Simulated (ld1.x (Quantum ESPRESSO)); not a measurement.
## Pseudopotential generation, with input and output: Th

Thorium (Th, Z = 90), core [Xe] 4f14 5d10, reference valence 5f0 6s2 6p6 6d2 7s2 7p0, valence charge 12. Level asked for: TM potential, PBE, non-relativistic, made with ld1.x (Quantum ESPRESSO) 7.5.

**Input file**
```
 &input
   title='Th', zed=90., rel=0, dft='PBE', iswitch=3,
   config='[Rn] 5f0 6d2 7s2 7p0',
   nld=4, rlderiv=4.25, eminld=-5.0, emaxld=5.0, deld=0.02
 /
 &inputp
   pseudotype=2, tm=.true., lloc=3,
   nlcc=.false.,
   file_pseudopw='Th.UPF', file_wfcaegen='ae.wfc', file_wfcncgen='nc.wfc', file_beta='beta', file_chi='chi'
 /
4
6S  1  0   2.00   0.00  2.95  2.95  0.0
6P  2  1   6.00   0.00  1.80  1.80  0.0
6D  3  2   2.00   0.00  3.90  3.90  0.0
5F  4  3   0.00   0.00  1.30  1.30  0.0
 &test
   configts(1)='5f0 6s2 6p6 6d2 7s2 7p0'
 /
```

Launched with:
```bash
ld1.x < Th.in > Th.out
```

**The program's output**
```
     Program LD1 v.7.5
     --------------------------- All-electron run ----------------------------

     Th

     atomic number is 90.00
     dft =PBE   lsd =0 sic =0 latt =0  beta=0.20 tr2=1.0E-14
     Exchange-correlation= PBE
                           (   1   4   3   4   0   0   0)
     mesh =1289 r(mesh) =  99.50325 a.u. xmin = -7.00 dx = 0.01250
     1 Ry =  13.60569312 eV

     n l     nl                  e(Ry)          e(Ha)          e(eV)
     1 0     1S 1( 2.00)     -7053.1919     -3526.5959    -95963.5643
     2 0     2S 1( 2.00)     -1217.2731      -608.6365    -16561.8438
     2 1     2P 1( 6.00)     -1176.6901      -588.3450    -16009.6842
     3 0     3S 1( 2.00)      -304.2837      -152.1419     -4139.9908
     3 1     3P 1( 6.00)      -284.5501      -142.2750     -3871.5007
     4 0     4S 1( 2.00)       -75.7255       -37.8628     -1030.2985
     4 1     4P 1( 6.00)       -66.7068       -33.3534      -907.5923
     3 2     3D 1(10.00)      -247.6934      -123.8467     -3370.0407
     5 0     5S 1( 2.00)       -16.5914        -8.2957      -225.7371
     5 1     5P 1( 6.00)       -13.1732        -6.5866      -179.2300
     4 2     4D 1(10.00)       -49.9248       -24.9624      -679.2620
     6 0     6S 1( 2.00)        -2.6546        -1.3273       -36.1183
     5 2     5D 1(10.00)        -7.2469        -3.6235       -98.5997
     4 3     4F 1(14.00)       -26.7722       -13.3861      -364.2543
     6 1     6P 1( 6.00)        -1.6859        -0.8429       -22.9375
     5 3     5F 1( 0.00)        -0.7707        -0.3853       -10.4858
     6 2     6D 1( 2.00)        -0.3386        -0.1693        -4.6073
     7 0     7S 1( 2.00)        -0.2611        -0.1306        -3.5528
     7 1     7P 1( 0.00)        -0.1073        -0.0537        -1.4603

     final scf error:  5.2E-15 reached in  57 iterations

     Etot =  -48727.163053 Ry,  -24363.581527 Ha, -662966.827259 eV

     Ekin =   48717.079171 Ry,   24358.539585 Ha,  662829.629048 eV
     Encl = -115573.082482 Ry,  -57786.541241 Ha,-1572451.893524 eV
     Eh   =   18968.007475 Ry,    9484.003737 Ha,  258072.888858 eV
     Exc  =    -839.167218 Ry,    -419.583609 Ha,  -11417.451641 eV

     normalization and overlap integrals

     s(1S/1S) =  1.000000  <r> =   0.0168  <r2> =    0.0004  r(max) =   0.0111
     s(2S/2S) =  1.000000  <r> =   0.0704  <r2> =    0.0058  r(max) =   0.0601
     s(2P/2P) =  1.000000  <r> =   0.0594  <r2> =    0.0043  r(max) =   0.0468
     s(3S/3S) =  1.000000  <r> =   0.1756  <r2> =    0.0351  r(max) =   0.1633
     s(3P/3P) =  1.000000  <r> =   0.1666  <r2> =    0.0321  r(max) =   0.1534
     s(4S/4S) =  1.000000  <r> =   0.3765  <r2> =    0.1594  r(max) =   0.3589
     s(4P/4P) =  1.000000  <r> =   0.3765  <r2> =    0.1605  r(max) =   0.3544
     s(3D/3D) =  1.000000  <r> =   0.1445  <r2> =    0.0243  r(max) =   0.1195
     s(5S/5S) =  1.000000  <r> =   0.7850  <r2> =    0.6874  r(max) =   0.7410
     s(5P/5P) =  1.000000  <r> =   0.8209  <r2> =    0.7549  r(max) =   0.7693
     s(4D/4D) =  1.000000  <r> =   0.3739  <r2> =    0.1606  r(max) =   0.3414
     s(6S/6S) =  1.000000  <r> =   1.7295  <r2> =    3.3336  r(max) =   1.5883
     s(5D/5D) =  1.000000  <r> =   0.9204  <r2> =    0.9600  r(max) =   0.8292
     s(4F/4F) =  1.000000  <r> =   0.3637  <r2> =    0.1548  r(max) =   0.2938
     s(6P/6P) =  1.000000  <r> =   1.9364  <r2> =    4.2057  r(max) =   1.7336
     s(5F/5F) =  1.000000  <r> =   1.3770  <r2> =    2.2833  r(max) =   1.0647
     s(6D/6D) =  1.000000  <r> =   2.8674  <r2> =    9.6086  r(max) =   2.2823
     s(7S/7S) =  1.000000  <r> =   4.6283  <r2> =   24.1183  r(max) =   4.0056
     s(7P/7P) =  1.000000  <r> =   5.9850  <r2> =   40.8089  r(max) =   5.0163

     ------------------------ End of All-electron run ------------------------

     --------------------- Generating NC pseudopotential ---------------------

      Generating local pot.: lloc=3, matching radius rcloc =   1.3000

      Wfc   6S  rcut= 2.931  Using Troullier-Martins method

      Wfc   6P  rcut= 1.822  Using Troullier-Martins method

      Wfc   6D  rcut= 3.858  Using Troullier-Martins method

       Warning: n=2, l=0 expected 1 nodes, found 3
       Setting wfc to zero for this iteration
       (This warning will only be printed once per wavefunction)

     ------------------- End of pseudopotential generation -------------------

     --------------------------- All-electron run ----------------------------

     Th

     atomic number is 90.00
     dft =PBE   lsd =0 sic =0 latt =0  beta=0.20 tr2=1.0E-14
     Exchange-correlation= PBE
                           (   1   4   3   4   0   0   0)
     mesh =1289 r(mesh) =  99.50325 a.u. xmin = -7.00 dx = 0.01250
     1 Ry =  13.60569312 eV

     n l     nl                  e(Ry)          e(Ha)          e(eV)
     1 0     1S 1( 2.00)     -7053.1919     -3526.5959    -95963.5643
     2 0     2S 1( 2.00)     -1217.2731      -608.6365    -16561.8438
     2 1     2P 1( 6.00)     -1176.6901      -588.3450    -16009.6842
     3 0     3S 1( 2.00)      -304.2837      -152.1419     -4139.9908
     3 1     3P 1( 6.00)      -284.5501      -142.2750     -3871.5007
     4 0     4S 1( 2.00)       -75.7255       -37.8628     -1030.2985
     4 1     4P 1( 6.00)       -66.7068       -33.3534      -907.5923
     3 2     3D 1(10.00)      -247.6934      -123.8467     -3370.0407
     5 0     5S 1( 2.00)       -16.5914        -8.2957      -225.7371
     5 1     5P 1( 6.00)       -13.1732        -6.5866      -179.2300
     4 2     4D 1(10.00)       -49.9248       -24.9624      -679.2620
     6 0     6S 1( 2.00)        -2.6546        -1.3273       -36.1183
     5 2     5D 1(10.00)        -7.2469        -3.6235       -98.5997
     4 3     4F 1(14.00)       -26.7722       -13.3861      -364.2543
     6 1     6P 1( 6.00)        -1.6859        -0.8429       -22.9375
     5 3     5F 1( 0.00)        -0.7707        -0.3853       -10.4858
     6 2     6D 1( 2.00)        -0.3386        -0.1693        -4.6073
     7 0     7S 1( 2.00)        -0.2611        -0.1306        -3.5528
     7 1     7P 1( 0.00)        -0.1073        -0.0537        -1.4603

     final scf error:  5.2E-15 reached in  57 iterations

     Etot =  -48727.163053 Ry,  -24363.581527 Ha, -662966.827259 eV

     Ekin =   48717.079171 Ry,   24358.539585 Ha,  662829.629048 eV
     Encl = -115573.082482 Ry,  -57786.541241 Ha,-1572451.893524 eV
     Eh   =   18968.007475 Ry,    9484.003737 Ha,  258072.888858 eV
     Exc  =    -839.167218 Ry,    -419.583609 Ha,  -11417.451641 eV

     normalization and overlap integrals

     s(1S/1S) =  1.000000  <r> =   0.0168  <r2> =    0.0004  r(max) =   0.0111
     s(2S/2S) =  1.000000  <r> =   0.0704  <r2> =    0.0058  r(max) =   0.0601
     s(2P/2P) =  1.000000  <r> =   0.0594  <r2> =    0.0043  r(max) =   0.0468
     s(3S/3S) =  1.000000  <r> =   0.1756  <r2> =    0.0351  r(max) =   0.1633
     s(3P/3P) =  1.000000  <r> =   0.1666  <r2> =    0.0321  r(max) =   0.1534
     s(4S/4S) =  1.000000  <r> =   0.3765  <r2> =    0.1594  r(max) =   0.3589
     s(4P/4P) =  1.000000  <r> =   0.3765  <r2> =    0.1605  r(max) =   0.3544
     s(3D/3D) =  1.000000  <r> =   0.1445  <r2> =    0.0243  r(max) =   0.1195
     s(5S/5S) =  1.000000  <r> =   0.7850  <r2> =    0.6874  r(max) =   0.7410
     s(5P/5P) =  1.000000  <r> =   0.8209  <r2> =    0.7549  r(max) =   0.7693
     s(4D/4D) =  1.000000  <r> =   0.3739  <r2> =    0.1606  r(max) =   0.3414
     s(6S/6S) =  1.000000  <r> =   1.7295  <r2> =    3.3336  r(max) =   1.5883
     s(5D/5D) =  1.000000  <r> =   0.9204  <r2> =    0.9600  r(max) =   0.8292
     s(4F/4F) =  1.000000  <r> =   0.3637  <r2> =    0.1548  r(max) =   0.2938
     s(6P/6P) =  1.000000  <r> =   1.9364  <r2> =    4.2057  r(max) =   1.7336
     s(5F/5F) =  1.000000  <r> =   1.3770  <r2> =    2.2833  r(max) =   1.0647
     s(6D/6D) =  1.000000  <r> =   2.8674  <r2> =    9.6086  r(max) =   2.2823
     s(7S/7S) =  1.000000  <r> =   4.6283  <r2> =   24.1183  r(max) =   4.0056
     s(7P/7P) =  1.000000  <r> =   5.9850  <r2> =   40.8089  r(max) =   5.0163

     ------------------------ End of All-electron run ------------------------

     Computing logarithmic derivative in   4.23744

       Warning: n=1, l=0 expected 0 nodes, found 1
       Setting wfc to zero for this iteration
       (This warning will only be printed once per wavefunction)

       Warning: n=2, l=1 expected 0 nodes, found 2
       Setting wfc to zero for this iteration
       (This warning will only be printed once per wavefunction)

       Warning: n=3, l=2 expected 0 nodes, found 2
       Setting wfc to zero for this iteration
       (This warning will only be printed once per wavefunction)

 %%%%%%%%%%%%%%%%%%%%%%%%%%%%%%%%%%%%%%%%%%%%%%%%%%%%%%%%%%%%%%%%%%%%%%%%%%%%%%
     Error in routine run_pseudo (1):
     Errors in PS-KS equation
 %%%%%%%%%%%%%%%%%%%%%%%%%%%%%%%%%%%%%%%%%%%%%%%%%%%%%%%%%%%%%%%%%%%%%%%%%%%%%%

     stopping ...
```

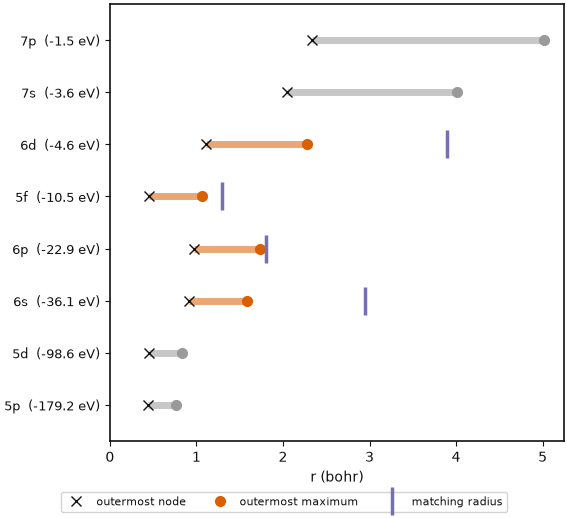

*Outer shells of the all-electron reference atom: each bar runs from the outermost node (or the nucleus) to the outermost maximum of u(r); the tick is the radius chosen for the pseudo-wave. Shells without a tick have no pseudo-wave of their own. Levels, nodes and maxima are from ld1.x, non-relativistic.*

- Radii against the shells: 6s: 2.95 bohr, outside the maximum; 6p: 1.80 bohr, outside the maximum; 5f: 1.30 bohr, outside the maximum; 6d: 3.90 bohr, outside the maximum.

**What the run reported**

```
 quantity                      value
  outcome        ended with an error
 hardware  1 CPU thread, shared host
wall time                     0.96 s
```

**What went wrong**

The generator stopped with the message “run_pseudo: Errors in PS-KS equation”. In words: the pseudo-atom solver did not find the valence states with the expected number of nodes, which is the usual sign of a ghost state.
